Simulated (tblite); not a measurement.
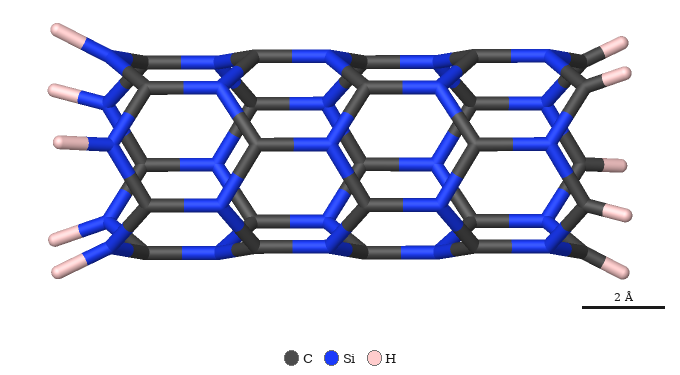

The input geometry (stick view, seen at a tilt). Bond lengths as drawn: C–H 1.08 to 1.09 Å, C–Si 1.75 to 1.80 Å and H–Si 1.43 to 1.45 Å.

C25H10Si25: geometry relaxation (part 1 of 3)

The run: geometry relaxation of C25H10Si25 ((5,0) SiC nanotube piece). Method and program: GFN2-xTB geometry optimisation, gas phase (tblite 0.8.0).

**The input**
```
{"job": {"kind": "relax", "xc": "GFN2-xTB", "basis": "xTB"}, "charge": 0, "multiplicity": 1}
C      2.000000     1.447700    -3.158500
Si     1.991900     1.452100    -4.953000
C      0.767300     2.343100    -5.839700
C     -0.762800     2.349800    -3.163100
Si    -0.763100     2.344200    -4.942700
C     -1.998400     1.449000    -5.843300
C     -2.466000     0.001700    -3.160200
Si    -2.462700     0.002700    -4.944600
C     -1.992400    -1.451600    -5.841100
C     -0.764900    -2.346200    -3.155300
Si    -0.764200    -2.346600    -4.948200
C      0.759600    -2.347400    -5.840700
C      1.991700    -1.448800    -3.151900
Si     1.997300    -1.450100    -4.948800
C      2.463900     0.005100    -5.840500
Si     2.464200     0.000600    -2.256000
C      1.995500     1.451400     2.211600
Si     1.994000     1.446100     0.420500
C      0.761500     2.347200    -0.470600
Si     0.764900     2.346300    -2.259600
C     -0.764400     2.349200     2.212200
Si    -0.763000     2.346900     0.421300
C     -1.991700     1.454100    -0.466500
Si    -1.999300     1.445200    -2.263800
C     -2.465600     0.002600     2.211600
Si    -2.472200    -0.000900     0.424000
C     -1.994400    -1.447200    -0.473800
Si    -1.995700    -1.448900    -2.261100
C     -0.761500    -2.345000     2.208700
Si    -0.761000    -2.345000     0.424900
C      0.765700    -2.344800    -0.474200
Si     0.760200    -2.344100    -2.262100
C      1.994100    -1.449400     2.208800
Si     1.997200    -1.450800     0.425200
C      2.467300     0.001800    -0.476400
Si     2.466600     0.002200     3.102400
Si     1.994300     1.449600     5.785000
C      0.763000     2.347900     4.891900
Si     0.763200     2.341500     3.105200
Si    -0.766900     2.348800     5.790300
C     -1.995200     1.447200     4.898300
Si    -1.989200     1.443900     3.109000
Si    -2.461200     0.001000     5.785500
C     -1.992500    -1.450000     4.892700
Si    -1.998800    -1.447800     3.107700
Si    -0.764000    -2.343800     5.785700
C      0.764500    -2.345300     4.893900
Si     0.761800    -2.342800     3.107600
Si     1.996700    -1.449100     5.789300
C      2.468000     0.000700     4.896500
H      0.918100     2.821000    -6.802100
H     -2.399300     1.749300    -6.805500
H     -2.406300    -1.748400    -6.805100
H      0.915600    -2.829900    -6.808200
H      2.974600    -0.000900    -6.803700
H      2.537300     1.846800     7.063900
H     -0.962800     2.977700     7.061400
H     -3.134200     0.007600     7.062600
H     -0.969300    -2.984100     7.067300
H      2.536900    -1.841800     7.062300
```

The first line tells a small driver script what to run in tblite; the rest is the geometry in Å.

Hardware: 8 CPU threads, shared host.

Run as:
```bash
OMP_NUM_THREADS=8 python <driver script> task.json out
```

**What the program printed**
```
step      E/eV     max force
  0   -2729.73266    2.824
  1   -2731.32824    1.746
  2   -2734.75974    2.549
  3   -2737.08818    1.638
  4   -2737.41636    0.937
  5   -2737.65332    0.500
  6   -2737.74298    0.596
  7   -2737.84843    0.574
  8   -2737.92646    0.401
  9   -2737.98051    0.295
 10   -2738.01649    0.291
 11   -2738.05122    0.299
 12   -2738.07273    0.228
 13   -2738.08417    0.134
 14   -2738.09152    0.138
 15   -2738.10081    0.164
 16   -2738.11487    0.210
 17   -2738.13242    0.239
 18   -2738.14882    0.178
 19   -2738.16047    0.154
 20   -2738.16779    0.134
 21   -2738.17207    0.089
 22   -2738.17456    0.063
 23   -2738.17600    0.055
 24   -2738.17695    0.049
 25   -2738.17780    0.043
 26   -2738.17876    0.049
 27   -2738.17991    0.056
 28   -2738.18114    0.054
 29   -2738.18220    0.040
 30   -2738.18302    0.047
 31   -2738.18376    0.045
 32   -2738.18451    0.046
 33   -2738.18524    0.045
 34   -2738.18589    0.039
 35   -2738.18648    0.035
 36   -2738.18708    0.043
 37   -2738.18773    0.042
 38   -2738.18836    0.044
 39   -2738.18887    0.042
 40   -2738.18919    0.025
 41   -2738.18936    0.016
```

**Trajectory as extended XYZ (Å, eV, eV/Å), 14 of the 24 frames kept, from step=0 to step=41**
```
60
Properties=species:S:1:pos:R:3:forces:R:3 step=0 energy=-2729.73266
C     2.0000    1.4477   -3.1585    1.4090   1.2330  -0.4790
Si    1.9919    1.4521   -4.9530    1.0700   0.5340   0.3050
C     0.7673    2.3431   -5.8397    0.1140   2.1400  -1.7540
C    -0.7628    2.3498   -3.1631   -0.5920   1.6740   0.1220
Si   -0.7631    2.3442   -4.9427   -0.2400   0.8880  -0.6160
C    -1.9984    1.4490   -5.8433   -1.4660   1.3190  -1.5860
C    -2.4660    0.0017   -3.1602   -1.9440  -0.2040  -0.3230
Si   -2.4627    0.0027   -4.9446   -0.9980  -0.1710  -0.4160
C    -1.9924   -1.4516   -5.8411   -1.8380  -1.0190  -1.7640
C    -0.7649   -2.3462   -3.1553   -0.5900  -1.8430  -0.5620
Si   -0.7642   -2.3466   -4.9482   -0.2570  -1.0370   0.0150
C     0.7596   -2.3474   -5.8407    0.7830  -1.9470  -1.7860
C     1.9917   -1.4488   -3.1519    1.6440  -1.0590  -0.7450
Si    1.9973   -1.4501   -4.9488    0.7660  -0.5820  -0.0310
C     2.4639    0.0051   -5.8405    2.1280  -0.2800  -1.8360
Si    2.4642    0.0006   -2.2560    0.7770  -0.0130   0.2490
C     1.9955    1.4514    2.2116    1.6560   1.1190  -0.3160
Si    1.9940    1.4461    0.4205    0.5670   0.5370   0.4130
C     0.7615    2.3472   -0.4706    0.6830   1.8870  -0.3440
Si    0.7649    2.3463   -2.2596    0.1530   0.6460   0.3660
C    -0.7644    2.3492    2.2122   -0.5430   1.8480  -0.1480
Si   -0.7630    2.3469    0.4213   -0.0940   0.8450   0.5580
C    -1.9917    1.4541   -0.4665   -1.8690   0.8710  -0.6430
Si   -1.9993    1.4452   -2.2638   -0.3470   0.7820   0.7780
C    -2.4656    0.0026    2.2116   -1.9820  -0.1380  -0.1650
Si   -2.4722   -0.0009    0.4240   -0.6890   0.1240   0.1970
C    -1.9944   -1.4472   -0.4738   -1.5490  -1.1810  -0.2030
Si   -1.9957   -1.4489   -2.2611   -0.6510  -0.4050   0.5160
C    -0.7615   -2.3450    2.2087   -0.6980  -1.7470   0.1120
Si   -0.7610   -2.3450    0.4249   -0.1690  -0.6650   0.0590
C     0.7657   -2.3448   -0.4742    0.4730  -1.8810  -0.1790
Si    0.7602   -2.3441   -2.2621    0.1760  -0.7960   0.6180
C     1.9941   -1.4494    2.2088    1.5920  -1.0880   0.0280
Si    1.9972   -1.4508    0.4252    0.6330  -0.3280   0.0650
C     2.4673    0.0018   -0.4764    1.9670  -0.2100   0.0520
Si    2.4666    0.0022    3.1024    0.8180  -0.1100   0.0410
Si    1.9943    1.4496    5.7850    0.9630   0.7940   0.5710
C     0.7630    2.3479    4.8919    0.3040   1.5990   0.8010
Si    0.7632    2.3415    3.1052    0.0720   0.8490  -0.1580
Si   -0.7669    2.3488    5.7903   -0.0670   1.0800   0.1850
C    -1.9952    1.4472    4.8983   -1.3240   1.1760   0.4360
Si   -1.9892    1.4439    3.1090   -0.6020   0.6270  -0.1050
Si   -2.4612    0.0010    5.7855   -1.2780  -0.2090   0.6580
C    -1.9925   -1.4500    4.8927   -1.4790  -0.9100   0.6380
Si   -1.9988   -1.4478    3.1077   -0.5230  -0.5870  -0.3540
Si   -0.7640   -2.3438    5.7857   -0.1850  -1.2670   0.6200
C     0.7645   -2.3453    4.8939    0.4530  -1.6020   0.7190
Si    0.7618   -2.3428    3.1076    0.2050  -0.7690  -0.2170
Si    1.9967   -1.4491    5.7893    0.9240  -0.6930   0.3940
C     2.4680    0.0007    4.8965    1.7060  -0.0600   0.4150
H     0.9181    2.8210   -6.8021   -0.0740  -0.2080   0.2020
H    -2.3993    1.7493   -6.8055    0.1640  -0.1490   0.2090
H    -2.4063   -1.7484   -6.8051    0.2410   0.1790   0.3480
H     0.9156   -2.8299   -6.8082   -0.0980   0.3060   0.3960
H     2.9746   -0.0009   -6.8037   -0.2960   0.0160   0.3340
H     2.5373    1.8468    7.0639    0.1000   0.0730   0.5890
H    -0.9628    2.9777    7.0614   -0.0810   0.2380   0.8350
H    -3.1342    0.0076    7.0626   -0.1390  -0.0120   0.6160
H    -0.9693   -2.9841    7.0673   -0.0340  -0.0970   0.5440
H     2.5369   -1.8418    7.0623    0.1560  -0.1160   0.7220
60
Properties=species:S:1:pos:R:3:forces:R:3 step=2 energy=-2734.75974
C     2.0910    1.5236   -3.1651    0.7070   0.3510   0.2730
Si    2.0483    1.4837   -4.9809    0.1550   0.2810  -1.1840
C     0.7843    2.4475   -5.8898    0.4890  -0.2300   2.2210
C    -0.7992    2.4586   -3.1556   -0.1910   0.8050  -0.3220
Si   -0.7797    2.3987   -4.9929   -0.2430   0.5140  -0.2470
C    -2.0772    1.5143   -5.8905   -0.1010  -0.1540   2.1360
C    -2.5870   -0.0022   -3.1642   -0.6590   0.2260   0.0930
Si   -2.5218   -0.0031   -4.9941   -0.4850   0.1760  -0.4580
C    -2.0818   -1.5081   -5.8935    0.3280  -0.1030   2.4720
C    -0.8013   -2.4618   -3.1672   -0.2120  -0.6730   0.3190
Si   -0.7797   -2.4045   -4.9860   -0.1570  -0.3380  -0.9450
C     0.7973   -2.4457   -5.8925   -0.1970   0.1730   2.5360
C     2.0913   -1.5183   -3.1724    0.4770  -0.4830   0.5090
Si    2.0414   -1.4845   -4.9867    0.3550  -0.2910  -0.9440
C     2.5696   -0.0053   -5.8932   -0.2250   0.2310   2.4930
Si    2.5085    0.0002   -2.2605    0.1470  -0.0230  -0.6900
C     2.1004    1.5244    2.2150    0.6420   0.5610   1.0380
Si    2.0280    1.4762    0.4231    0.1890   0.0340  -0.8100
C     0.8030    2.4673   -0.4671    0.1640   0.8520   0.9140
Si    0.7749    2.3843   -2.2589    0.0520   0.2000  -0.8480
C    -0.8016    2.4698    2.2197   -0.3240   0.9040   0.7980
Si   -0.7743    2.3913    0.4263   -0.1790   0.0310  -0.9910
C    -2.1013    1.5191   -0.4699   -0.4730   0.8260   1.2950
Si   -2.0250    1.4812   -2.2505   -0.3400  -0.2570  -1.3830
C    -2.5935   -0.0012    2.2176   -0.8870   0.1220   0.7970
Si   -2.5131    0.0037    0.4196   -0.2030  -0.1380  -0.5670
C    -2.0945   -1.5220   -0.4626   -0.7820  -0.5030   0.8000
Si   -2.0320   -1.4738   -2.2551   -0.0920  -0.1120  -1.0250
C    -0.8031   -2.4625    2.2213   -0.1570  -0.9980   0.5060
Si   -0.7736   -2.3846    0.4184   -0.1370  -0.2050  -0.4150
C     0.8002   -2.4652   -0.4625    0.3890  -0.8880   0.7470
Si    0.7722   -2.3875   -2.2544    0.1280  -0.0660  -1.1110
C     2.0973   -1.5217    2.2204    0.7080  -0.5980   0.6470
Si    2.0327   -1.4750    0.4186    0.1150  -0.2390  -0.4160
C     2.5942   -0.0039   -0.4583    0.9310   0.2250   0.4450
Si    2.5170   -0.0008    3.1009    0.2680   0.1120  -0.2170
Si    2.0562    1.4967    5.8075    0.5710   0.3040  -0.7880
C     0.7922    2.4515    4.9370    0.5420   0.6980   0.1880
Si    0.7741    2.3920    3.0976    0.3130   0.1990  -0.0280
Si   -0.7806    2.4190    5.8002   -0.5450   0.7150  -0.3080
C    -2.0835    1.5174    4.9338   -0.6620   0.2570   0.5440
Si   -2.0292    1.4781    3.0999   -0.3380   0.0170  -0.0880
Si   -2.5404   -0.0045    5.8118   -0.5890   0.2130  -0.8990
C    -2.0843   -1.5136    4.9342   -0.4690  -0.5490   0.4150
Si   -2.0354   -1.4815    3.0929   -0.3740  -0.0460   0.1880
Si   -0.7816   -2.4211    5.8112   -0.4090  -0.5090  -0.8560
C     0.7954   -2.4499    4.9376    0.2930  -0.7170   0.2980
Si    0.7756   -2.3909    3.0975    0.1440  -0.2690   0.0310
Si    2.0568   -1.4927    5.8054    0.6010  -0.4030  -0.5880
C     2.5777    0.0003    4.9309    0.7120   0.0930   0.6160
H     0.9194    2.8262   -6.8285    0.2360   0.7090  -1.9640
H    -2.4032    1.7506   -6.8286   -0.6130   0.4460  -1.9860
H    -2.4072   -1.7489   -6.8231   -0.7220  -0.5390  -2.2840
H     0.9158   -2.8295   -6.8233    0.2830  -0.8490  -2.2840
H     2.9766   -0.0002   -6.8235    0.8730  -0.0010  -2.2050
H     2.5461    1.8531    7.1089    0.1780   0.1270   0.7550
H    -0.9682    2.9933    7.1173   -0.0340   0.1050   0.5170
H    -3.1464    0.0070    7.1101   -0.2430   0.0010   0.8100
H    -0.9725   -2.9934    7.1101   -0.0780  -0.2390   0.8220
H     2.5484   -1.8502    7.1137    0.1320  -0.0900   0.6260
60
Properties=species:S:1:pos:R:3:forces:R:3 step=4 energy=-2737.41636
C     2.2002    1.6054   -3.1670   -0.0820  -0.2440   0.1610
Si    2.1048    1.5237   -5.0337   -0.3880  -0.0750  -0.3760
C     0.8218    2.5549   -5.8764    0.4240   0.1240   0.8270
C    -0.8397    2.5873   -3.1606    0.0450  -0.1240  -0.1630
Si   -0.8024    2.4661   -5.0412    0.0640  -0.1770   0.0600
C    -2.1691    1.5805   -5.8767   -0.3270   0.0780   0.7710
C    -2.7215   -0.0005   -3.1686    0.2700   0.1070   0.0990
Si   -2.5926   -0.0013   -5.0441    0.2380   0.0860   0.0050
C    -2.1712   -1.5760   -5.8775   -0.1350  -0.2480   0.8530
C    -0.8424   -2.5918   -3.1716    0.0590   0.2570   0.2490
Si   -0.8002   -2.4699   -5.0391    0.0070   0.2790  -0.1940
C     0.8313   -2.5524   -5.8749   -0.0300  -0.3140   0.8260
C     2.2008   -1.5982   -3.1777   -0.2550   0.1080   0.3710
Si    2.0957   -1.5262   -5.0407   -0.1410   0.1400  -0.1860
C     2.6817   -0.0061   -5.8768    0.2600   0.2130   0.8490
Si    2.5627   -0.0011   -2.2927    0.3160   0.0250  -0.5500
C     2.2203    1.6117    2.2505   -0.2000  -0.0990   0.4900
Si    2.0725    1.5093    0.4039    0.3250   0.1310  -0.2410
C     0.8476    2.6092   -0.4381   -0.1050  -0.1830   0.1490
Si    0.7885    2.4335   -2.2911    0.1800   0.3470  -0.5680
C    -0.8471    2.6129    2.2524    0.0260  -0.2000   0.4230
Si   -0.7920    2.4421    0.4050   -0.1810   0.2660  -0.2910
C    -2.2218    1.6080   -0.4380    0.2900   0.0800   0.2190
Si   -2.0665    1.5108   -2.2867   -0.4410  -0.0440  -0.7600
C    -2.7428   -0.0015    2.2496    0.2120   0.0670   0.4590
Si   -2.5653    0.0029    0.4014   -0.3600  -0.0750  -0.1280
C    -2.2152   -1.6095   -0.4319    0.0900   0.1110  -0.0060
Si   -2.0754   -1.5046   -2.2888   -0.2160  -0.2230  -0.6910
C    -0.8478   -2.6056    2.2521    0.0970   0.1260   0.3410
Si   -0.7918   -2.4354    0.4012   -0.1260  -0.3610  -0.0770
C     0.8456   -2.6084   -0.4324    0.0230   0.1620   0.0080
Si    0.7895   -2.4383   -2.2883    0.1450  -0.2730  -0.7300
C     2.2174   -1.6095    2.2537   -0.1660   0.0790   0.3620
Si    2.0761   -1.5084    0.4016    0.2700  -0.2350  -0.0790
C     2.7441   -0.0028   -0.4308   -0.1960   0.1110  -0.0700
Si    2.5801   -0.0003    3.0979    0.2560   0.0540   0.0950
Si    2.1343    1.5524    5.7969    0.0500  -0.0130  -0.5320
C     0.8359    2.5724    4.9874    0.0470  -0.0720  -0.0810
Si    0.7961    2.4530    3.0942    0.1660   0.2360   0.2120
Si   -0.8114    2.5093    5.7935   -0.1570   0.0520  -0.3270
C    -2.1876    1.5925    4.9844    0.0640  -0.1670   0.0930
Si   -2.0836    1.5154    3.0948   -0.2520   0.1060   0.1830
Si   -2.6352   -0.0035    5.8004    0.0000   0.1330  -0.5920
C    -2.1867   -1.5907    4.9876    0.1160   0.0270  -0.0260
Si   -2.0873   -1.5184    3.0902   -0.2690  -0.0970   0.3490
Si   -0.8120   -2.5112    5.8001   -0.1190   0.0320  -0.5720
C     0.8349   -2.5717    4.9893    0.0340   0.0890  -0.0680
Si    0.7955   -2.4514    3.0940    0.1110  -0.2560   0.2640
Si    2.1339   -1.5483    5.7957    0.0550  -0.0350  -0.4350
C     2.7048    0.0019    4.9833   -0.0990   0.0020   0.1190
H     0.9254    2.8463   -6.9064   -0.0340  -0.0530  -0.0900
H    -2.4204    1.7616   -6.9048    0.0380  -0.0170  -0.1460
H    -2.4241   -1.7616   -6.9021    0.0170   0.0080  -0.2200
H     0.9226   -2.8481   -6.8998    0.0100   0.0110  -0.2490
H     2.9976    0.0004   -6.9016   -0.0290  -0.0120  -0.1870
H     2.5597    1.8629    7.1770   -0.0250  -0.0240   0.0130
H    -0.9741    3.0107    7.1863    0.0280  -0.0880  -0.1480
H    -3.1650    0.0064    7.1817    0.0490  -0.0060  -0.0210
H    -0.9780   -3.0097    7.1789    0.0090   0.0200   0.0380
H     2.5628   -1.8604    7.1822   -0.0560   0.0470  -0.0850
60
Properties=species:S:1:pos:R:3:forces:R:3 step=5 energy=-2737.65332
C     2.2067    1.6048   -3.1637   -0.0870  -0.1120  -0.2010
Si    2.0979    1.5251   -5.0452   -0.0760  -0.1160   0.0960
C     0.8383    2.5720   -5.8560    0.0260   0.4830   0.1270
C    -0.8418    2.5942   -3.1658   -0.0030  -0.1350  -0.1210
Si   -0.8021    2.4662   -5.0415    0.0930  -0.1370  -0.0800
C    -2.1899    1.5910   -5.8578   -0.3300   0.3060   0.1840
C    -2.7245    0.0021   -3.1671    0.1110  -0.0520  -0.1550
Si   -2.5913    0.0017   -5.0449    0.1420  -0.0760  -0.0340
C    -2.1870   -1.5918   -5.8574   -0.4240  -0.1960   0.1690
C    -0.8440   -2.5948   -3.1659    0.0220   0.1370  -0.1500
Si   -0.8018   -2.4672   -5.0451    0.0340   0.1190   0.0550
C     0.8346   -2.5757   -5.8557    0.1700  -0.4400   0.1620
C     2.2025   -1.6012   -3.1684   -0.1000   0.0700  -0.1370
Si    2.0963   -1.5254   -5.0468   -0.1070   0.1140   0.0290
C     2.7039    0.0002   -5.8568    0.4680  -0.0210   0.1590
Si    2.5782   -0.0005   -2.3123    0.2880   0.0160   0.0020
C     2.2244    1.6160    2.2665   -0.1550  -0.1200   0.1220
Si    2.0871    1.5167    0.3971    0.2520   0.1930   0.0570
C     0.8483    2.6156   -0.4329   -0.0440  -0.1970  -0.2130
Si    0.7954    2.4493   -2.3111    0.1210   0.3020  -0.0040
C    -0.8499    2.6187    2.2667    0.0620  -0.2310   0.1600
Si   -0.7989    2.4560    0.3970   -0.0630   0.3220   0.1080
C    -2.2238    1.6175   -0.4315    0.1180  -0.1490  -0.2730
Si   -2.0840    1.5133   -2.3118   -0.2260   0.2440   0.0310
C    -2.7489    0.0001    2.2650    0.1990  -0.0110   0.1780
Si   -2.5818    0.0006    0.3976   -0.3130   0.0350   0.0460
C    -2.2226   -1.6136   -0.4314    0.1320   0.1040  -0.2870
Si   -2.0868   -1.5144   -2.3124   -0.2110  -0.1990   0.0070
C    -0.8489   -2.6134    2.2648    0.0380   0.2080   0.1990
Si   -0.7973   -2.4517    0.3985   -0.0650  -0.3220   0.0280
C     0.8499   -2.6155   -0.4313   -0.0610   0.1880  -0.2660
Si    0.7956   -2.4524   -2.3129    0.0940  -0.2750   0.0330
C     2.2224   -1.6144    2.2668   -0.1530   0.1220   0.1640
Si    2.0891   -1.5185    0.3989    0.2580  -0.1570   0.0180
C     2.7506    0.0001   -0.4317   -0.2040  -0.0270  -0.2400
Si    2.5944    0.0011    3.1020    0.1460  -0.0150  -0.0150
Si    2.1423    1.5569    5.7796    0.0730   0.0730  -0.0500
C     0.8402    2.5803    4.9897   -0.0880  -0.0320  -0.0020
Si    0.8029    2.4666    3.1013   -0.0080   0.1600  -0.0170
Si   -0.8182    2.5182    5.7822    0.0310   0.0910  -0.1100
C    -2.1939    1.5941    4.9909    0.0530  -0.0100  -0.0350
Si   -2.0967    1.5228    3.1015   -0.0880   0.1390  -0.0170
Si   -2.6431    0.0001    5.7812   -0.1200  -0.0270  -0.0370
C    -2.1919   -1.5959    4.9913   -0.0160   0.0780  -0.0490
Si   -2.1006   -1.5252    3.1012   -0.0910  -0.1040  -0.0060
Si   -0.8178   -2.5178    5.7813    0.0190  -0.1180  -0.0480
C     0.8392   -2.5789    4.9918   -0.0230   0.0410  -0.0320
Si    0.8009   -2.4654    3.1026    0.0430  -0.1420  -0.0020
Si    2.1418   -1.5541    5.7813    0.0790  -0.0580  -0.0690
C     2.7124    0.0018    4.9907   -0.0320  -0.0340  -0.0320
H     0.9240    2.8439   -6.9115   -0.0570  -0.1830   0.3970
H    -2.4186    1.7606   -6.9115    0.1420  -0.1100   0.3520
H    -2.4226   -1.7607   -6.9104    0.1530   0.1080   0.3670
H     0.9226   -2.8465   -6.9087   -0.0550   0.1610   0.3240
H     2.9956    0.0001   -6.9089   -0.1830   0.0030   0.3530
H     2.5599    1.8629    7.1830   -0.0810  -0.0640  -0.2330
H    -0.9737    3.0094    7.1874    0.0290  -0.1050  -0.2470
H    -3.1648    0.0061    7.1868    0.1240  -0.0100  -0.2750
H    -0.9781   -3.0103    7.1858    0.0340   0.1040  -0.2470
H     2.5621   -1.8598    7.1851   -0.0890   0.0660  -0.2460
```

Time and hardware: the GFN2-xTB geometry optimisation behind this (60 atoms in its input) needed 19 s of wall time on 8 threads of Arm Neoverse V1, with a peak memory of 0.18 GiB. The machine was shared, so the time is rough.
